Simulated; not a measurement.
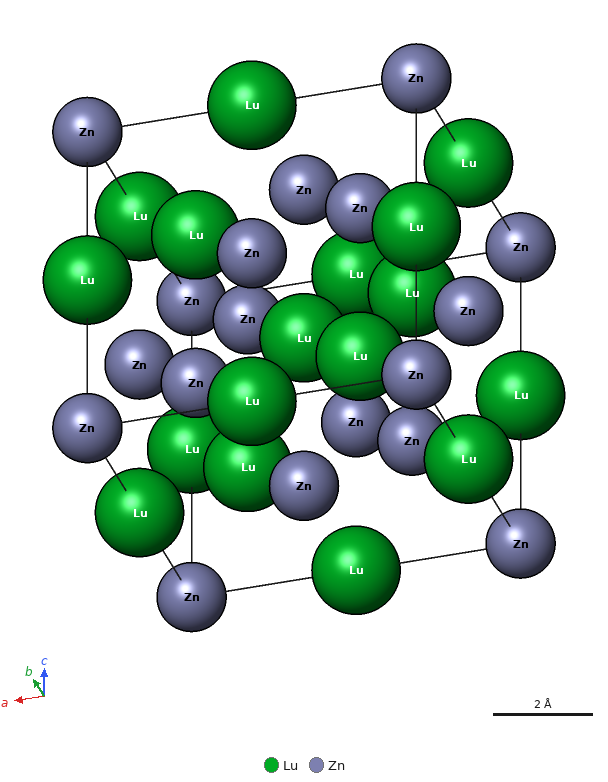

The structure as given in the input (spheres-only view of the cell 4 times as large as that of the calculation, set on its symmetry axes, seen at an oblique angle). An atom can appear more than once, as a periodic image.

Run report: LuZn, geometry relaxation (part 1 of 2)

- system: LuZn (Fd-3m, 4 atoms in the cell)
- method: DFT PBE, scalar-relativistic, plane waves, PAW, no spin polarisation

The structure was made by a generator, so it may or may not be a known phase.

The input
```yaml
crystal:
  lattice:
    - [0.0, 3.5041760901, 3.5041760901]
    - [3.5041760901, 0.0, 3.5041760901]
    - [3.5041760901, 3.5041760901, 0.0]
  atoms:
    - { symbol: Lu, position: [0.5, 0.5, 0.5] }
    - { symbol: Lu, position: [0.75, 0.75, 0.75] }
    - { symbol: Zn, position: [0.25, 0.25, 0.25] }
    - { symbol: Zn, position: [0.0, 0.0, 0.0] }
basis:
  ecutwfc: 420
kpoints:
  mp_grid: { grid: [12, 12, 12] }
hamiltonian:
  xc: pbe
scf:
  occupations: { method: gaussian, width: 0.1 }
output:
  forces: true
  stress: true
  eigenvalues: true
  write_density: true
  write_potential: true
  elf: true
  volumetric_format: npy
relax:
  adjacent_minimum: "off"
  f_tol: 0.01
  max_steps: 80
  cell: { stress_tol: 0.05 }
```

Machine: 1 thread of Arm Neoverse N1, 60 GiB of memory available, shared host.

Run as:
```bash
dft run input.yaml --threads 1 --pin off --max-ram 2560MiB --backend cpu --events-out ev --progress --plain --runs-dir out
```

What the program printed
```
Engine: dft, aarch64-unknown-linux-gnu
Pseudopotentials: kind: paw
Pseudopotential: Lu, paw, valence charge 25, recommended cutoff 420 eV (normal), Lu.paw
Pseudopotential: Zn, paw, valence charge 12, recommended cutoff 420 eV (normal), Zn.paw
Functional definition: PBE
  parameter kappa = 0.804
  parameter beta = 0.06672455060314922
  exchange = pbe_x(kappa = kappa, mu = beta*pi^2/3)
  correlation = pbe_c(beta = beta)
Crystal: 4 atoms, lattice volume = 86.057 Å³
Basis set: ecut = 420 eV, 1687 PW (Γ), exchange–correlation on 72×72×72 points (8 copies of the dense FFT grid, shifted against one another)
Bands: 45, of which v1, the nominal top of the filled ones, is band 37 counted from 1 (36 counted from 0)
Symmetry: 48 space group operations
Space group: Fd-3m (ITA 227), of the structure as read, at distance tolerance 4.4e-5 Å
k-points: 72 of 1728
Non-local potential: Lu, projectors of the file, l = 0: 3, l = 1: 2, l = 2: 2, l = 3: 3
Non-local potential: Zn, projectors of the file, l = 0: 2, l = 1: 2, l = 2: 3, l = 3: 1
PAW form: soft (Blöchl's): semilocal exchange-correlation on the pseudo side does not see the compensation charge
PAW one-centre angular grid: Lu, 590 points (default); XC on 64 Gauss nodes
PAW one-centre angular grid: Zn, 590 points (default); XC on 64 Gauss nodes
Initial density: superposition of atomic densities (neutral atoms: chi_scale 0, normalization atom), corrected by the library's trained network
Initial wavefunctions: pseudopotential atomic-orbital guess
Functional: x = pbe(κ = 0.804, μ = 0.2195149727645171), c = pbe(β = 0.06672455060314922)
SCF iter   1: F=—  HF=-36102.584764 eV  |F-HF|=—  |Δ(HF+E_count)|=         —  Δρ=3.97e-3  dr2=1.21e-2  ethr=1.77e-3  ⟨swp⟩=6.9  Hψ=13390  notcnv=0
preconditioner: auto → Kerker (q_TF=auto, 2.661 Å⁻¹)  [metal: Δε(μ)=0.034 eV  Ē_g=11.650 eV  σ=0.100 eV  W_gap=0.18  n_scr=26 (ndim 8)  ℏωp=33.5 eV  f_vac=0.000  D(μ)=1.91/eV (n_scr^D=14)]
SCF iter   2: F=—  HF=-36102.575429 eV  |F-HF|=—  |Δ(HF+E_count)|=   9.34e-3  Δρ=1.83e-3  dr2=2.83e-3  ethr=1.63e-5  ⟨swp⟩=3.0  Hψ=8642  notcnv=0  defer=13
SCF iter   3: F=—  HF=-36102.574351 eV  |F-HF|=—  |Δ(HF+E_count)|=   1.08e-3  Δρ=1.46e-3  dr2=1.62e-3  ethr=3.83e-6  ⟨swp⟩=2.6  Hψ=6997  notcnv=0  defer=14
SCF iter   4: F=—  HF=-36102.574341 eV  |F-HF|=—  |Δ(HF+E_count)|=   1.06e-5  Δρ=8.99e-4  dr2=7.10e-4  ethr=2.19e-6  ⟨swp⟩=2.0  Hψ=4909  notcnv=0  defer=14
SCF iter   5: F=—  HF=-36102.574237 eV  |F-HF|=—  |Δ(HF+E_count)|=   1.04e-4  Δρ=3.41e-4  dr2=5.65e-5  ethr=9.60e-7  ⟨swp⟩=2.0  Hψ=5360  notcnv=0  defer=14
SCF iter   6: F=—  HF=-36102.574255 eV  |F-HF|=—  |Δ(HF+E_count)|=   1.80e-5  Δρ=1.69e-4  dr2=1.59e-5  ethr=7.64e-8  ⟨swp⟩=2.1  Hψ=5753  notcnv=0  defer=14
SCF iter   7: F=—  HF=-36102.574260 eV  |F-HF|=—  |Δ(HF+E_count)|=   4.93e-6  Δρ=3.88e-5  dr2=1.22e-6  ethr=2.14e-8  ⟨swp⟩=2.1  Hψ=3749  notcnv=0  defer=14
SCF iter   8: F=—  HF=-36102.574260 eV  |F-HF|=—  |Δ(HF+E_count)|=   2.36e-7  Δρ=1.08e-5  dr2=1.02e-7  ethr=1.64e-9  ⟨swp⟩=2.5  Hψ=6221  notcnv=0  defer=14
SCF iter   9: F=-36102.574260 eV  HF=-36102.574260 eV  |F-HF|=1.28e-8  |Δ(HF+E_count)|=   2.07e-8  Δρ=2.10e-6  dr2=4.68e-9  ethr=1.35e-10  ⟨swp⟩=17.8  Hψ=34193  notcnv=0
SCF 1 converged in 9 iterations: F = -36102.574260 eV  dr2 = 4.68e-9
  greatest PAW one-centre occupation: 0.998 electrons in one spin orbital (limit 2), on the Lu atom at site 1 (counted from 0), in its partial waves of l = 0
relax step   1: F+E_penalty+E_count = -36102.57426015 eV  Δ(F+E_penalty+E_count) = +0.000e0 eV  max|allowed force component| = 1.662e-18 eV/Å  Δτ_max = 0.0000 Å  P = +0.465 GPa  Ω = 86.057 Å³  (9 SCF iters, dr2 threshold 1.00e-7 eV, accepted)
Crystal: 4 atoms, lattice volume = 87.011 Å³
Initial density: handed on by an earlier stage of this run
Initial wavefunctions: those handed on with the density
iter 1 solved again at ethr=2.33e-6 eV; its pass at ethr=3.10e-3 eV (dr2=1.73e-3 eV) is discarded
SCF iter   1: F=—  HF=-36102.575437 eV  |F-HF|=—  |Δ(HF+E_count)|=         —  Δρ=1.24e-3  dr2=1.69e-3  ethr=2.33e-6  ⟨swp⟩=3.1  Hψ=18084  notcnv=0
preconditioner: auto → Kerker (q_TF=auto, 2.656 Å⁻¹)  [metal: Δε(μ)=0.020 eV  Ē_g=11.620 eV  σ=0.100 eV  W_gap=0.11  n_scr=26 (ndim 8)  ℏωp=33.3 eV  f_vac=0.000  D(μ)=1.85/eV (n_scr^D=14)]
SCF iter   2: F=—  HF=-36102.575088 eV  |F-HF|=—  |Δ(HF+E_count)|=   3.48e-4  Δρ=3.66e-4  dr2=2.97e-4  ethr=2.28e-6  ⟨swp⟩=2.0  Hψ=5124  notcnv=0
SCF iter   3: F=—  HF=-36102.574982 eV  |F-HF|=—  |Δ(HF+E_count)|=   1.07e-4  Δρ=3.23e-4  dr2=2.03e-4  ethr=4.01e-7  ⟨swp⟩=2.3  Hψ=5720  notcnv=0
SCF iter   4: F=—  HF=-36102.574916 eV  |F-HF|=—  |Δ(HF+E_count)|=   6.61e-5  Δρ=1.09e-4  dr2=6.75e-6  ethr=2.75e-7  ⟨swp⟩=2.0  Hψ=5616  notcnv=0
SCF iter   5: F=—  HF=-36102.574919 eV  |F-HF|=—  |Δ(HF+E_count)|=   3.37e-6  Δρ=9.15e-5  dr2=3.30e-6  ethr=9.12e-9  ⟨swp⟩=3.1  Hψ=8143  notcnv=0
SCF iter   6: F=—  HF=-36102.574918 eV  |F-HF|=—  |Δ(HF+E_count)|=   1.03e-6  Δρ=1.29e-5  dr2=1.91e-7  ethr=5.41e-10  ⟨swp⟩=13.2  Hψ=39725  notcnv=0
SCF iter   7: F=-36102.574918 eV  HF=-36102.574918 eV  |F-HF|=1.31e-8  |Δ(HF+E_count)|=   8.50e-8  Δρ=6.22e-6  dr2=2.99e-8  ethr=2.58e-10  ⟨swp⟩=12.5  Hψ=34651  notcnv=0
SCF 2 converged in 7 iterations: F = -36102.574918 eV  dr2 = 2.99e-8
relax step   2: F+E_penalty+E_count = -36102.57491780 eV  Δ(F+E_penalty+E_count) = -6.576e-4 eV  max|allowed force component| = 2.405e-17 eV/Å  Δτ_max = 0.0000 Å  P = -0.117 GPa  Ω = 87.011 Å³  energy of the carried Pulay correction = -3.605e-4 eV  (7 SCF iters, dr2 threshold 4.00e-7 eV, accepted)
Crystal: 4 atoms, lattice volume = 86.817 Å³
iter 1 solved again at ethr=9.96e-8 eV; its pass at ethr=3.10e-3 eV (dr2=7.37e-5 eV) is discarded
SCF iter   1: F=—  HF=-36102.575082 eV  |F-HF|=—  |Δ(HF+E_count)|=         —  Δρ=2.49e-4  dr2=6.76e-5  ethr=9.96e-8  ⟨swp⟩=3.1  Hψ=17300  notcnv=0
preconditioner: auto → Kerker (q_TF=auto, 2.657 Å⁻¹)  [metal: Δε(μ)=0.022 eV  Ē_g=11.607 eV  σ=0.100 eV  W_gap=0.12  n_scr=26 (ndim 8)  ℏωp=33.3 eV  f_vac=0.000  D(μ)=1.83/eV (n_scr^D=14)]
SCF iter   2: F=—  HF=-36102.575071 eV  |F-HF|=—  |Δ(HF+E_count)|=   1.01e-5  Δρ=7.29e-5  dr2=1.10e-5  ethr=9.14e-8  ⟨swp⟩=2.0  Hψ=5213  notcnv=0
SCF iter   3: F=—  HF=-36102.575066 eV  |F-HF|=—  |Δ(HF+E_count)|=   5.96e-6  Δρ=6.43e-5  dr2=8.09e-6  ethr=1.48e-8  ⟨swp⟩=2.3  Hψ=5478  notcnv=0
SCF iter   4: F=—  HF=-36102.575063 eV  |F-HF|=—  |Δ(HF+E_count)|=   2.55e-6  Δρ=2.37e-5  dr2=2.33e-7  ethr=1.09e-8  ⟨swp⟩=2.0  Hψ=5581  notcnv=0
SCF iter   5: F=—  HF=-36102.575063 eV  |F-HF|=—  |Δ(HF+E_count)|=   2.93e-7  Δρ=1.88e-5  dr2=1.67e-7  ethr=3.15e-10  ⟨swp⟩=3.0  Hψ=8366  notcnv=0
SCF iter   6: F=-36102.575063 eV  HF=-36102.575063 eV  |F-HF|=1.25e-8  |Δ(HF+E_count)|=   1.76e-7  Δρ=2.86e-6  dr2=9.05e-9  ethr=4.66e-11  ⟨swp⟩=11.2  Hψ=34616  notcnv=0
SCF 3 converged in 6 iterations: F = -36102.575063 eV  dr2 = 9.05e-9
relax step   3: F+E_penalty+E_count = -36102.57506308 eV  Δ(F+E_penalty+E_count) = -1.453e-4 eV  max|allowed force component| = 1.041e-17 eV/Å  Δτ_max = 0.0000 Å  P = -0.002 GPa  Ω = 86.817 Å³  energy of the carried Pulay correction = -2.875e-4 eV  (6 SCF iters, dr2 threshold 3.45e-8 eV, accepted)
Initial wavefunctions: pseudopotential atomic-orbital guess (no wavefunctions were taken with the density)
iter 1 solved again at ethr=7.45e-8 eV; its pass at ethr=3.10e-3 eV (dr2=5.51e-5 eV) is discarded
SCF iter   1: F=—  HF=-36102.575358 eV  |F-HF|=—  |Δ(HF+E_count)|=         —  Δρ=1.24e-5  dr2=3.49e-8  ethr=7.45e-8  ⟨swp⟩=5.7  Hψ=28395  notcnv=0
preconditioner: auto → Kerker (q_TF=auto, 2.657 Å⁻¹)  [metal: Δε(μ)=0.021 eV  Ē_g=11.610 eV  σ=0.100 eV  W_gap=0.12  n_scr=26 (ndim 8)  ℏωp=33.3 eV  f_vac=0.000  D(μ)=1.84/eV (n_scr^D=14)]
SCF iter   2: F=—  HF=-36102.575362 eV  |F-HF|=—  |Δ(HF+E_count)|=   3.14e-6  Δρ=1.73e-5  dr2=1.25e-7  ethr=4.72e-11  ⟨swp⟩=4.1  Hψ=9645  notcnv=0
SCF iter   3: F=—  HF=-36102.575362 eV  |F-HF|=—  |Δ(HF+E_count)|=   7.78e-9  Δρ=4.93e-6  dr2=7.88e-9  ethr=4.72e-11  ⟨swp⟩=3.1  Hψ=7288  notcnv=0
SCF iter   4: F=—  HF=-36102.575362 eV  |F-HF|=—  |Δ(HF+E_count)|=   8.10e-9  Δρ=1.18e-6  dr2=6.14e-10  ethr=1.06e-11  ⟨swp⟩=3.2  Hψ=7901  notcnv=0
SCF iter   5: F=—  HF=-36102.575362 eV  |F-HF|=—  |Δ(HF+E_count)|=  2.18e-10  Δρ=6.32e-7  dr2=1.87e-10  ethr=1.00e-12  ⟨swp⟩=3.0  Hψ=7694  notcnv=0
SCF iter   6: F=—  HF=-36102.575362 eV  |F-HF|=—  |Δ(HF+E_count)|=  5.09e-10  Δρ=3.86e-7  dr2=3.67e-11  ethr=1.00e-12  ⟨swp⟩=8.6  Hψ=25393  notcnv=0
SCF iter   7: F=-36102.575362 eV  HF=-36102.575362 eV  |F-HF|=1.46e-11  |Δ(HF+E_count)|=  2.91e-11  Δρ=8.77e-8  dr2=2.36e-12  ethr=1.00e-12  ⟨swp⟩=8.1  Hψ=20735  notcnv=0
SCF 4 converged in 7 iterations: F = -36102.575362 eV  dr2 = 2.36e-12
relax step   4: F+E_penalty+E_count = -36102.57536158 eV  Δ(F+E_penalty+E_count) = -2.985e-4 eV  max|allowed force component| = 1.243e-17 eV/Å  Δτ_max = 0.0000 Å  P = -0.001 GPa  Ω = 86.817 Å³  stress off target by 5.33e-4 GPa  SCF on the basis re-selected at this cell (its energy is not comparable with the rows above)  (7 SCF iters)
```

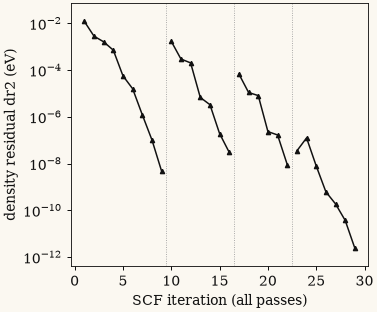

Convergence of the self-consistent field: density residual dr2 against the SCF iteration. The dotted lines part the SCF passes of the relaxation: geometry steps, rejected trials and re-solves on a re-selected basis. The passes take 9, 7, 6 and 7 iterations.

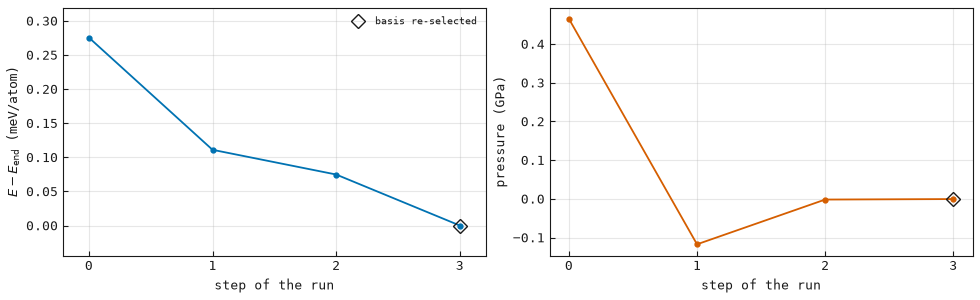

Progress of the relaxation, step by step (the first geometry is step 0 here and step 1 in the log). After 2 geometry steps the energy has fallen by 0.2 meV per atom. All forces vanish by symmetry, so only the cell relaxes. Pressure: 0.47 GPa at the start and 0.00 GPa at the end. The atoms keep their places relative to the cell (all moves are under 0.005 Å). A last SCF at the same geometry on a re-selected plane-wave basis shifts the energy by −0.1 meV per atom.

The PBE cell relaxation behind this (4 atoms in its input) took 3.3 min (wall time) on one thread of Arm Neoverse N1. The machine was shared with other jobs. The program was a development build.
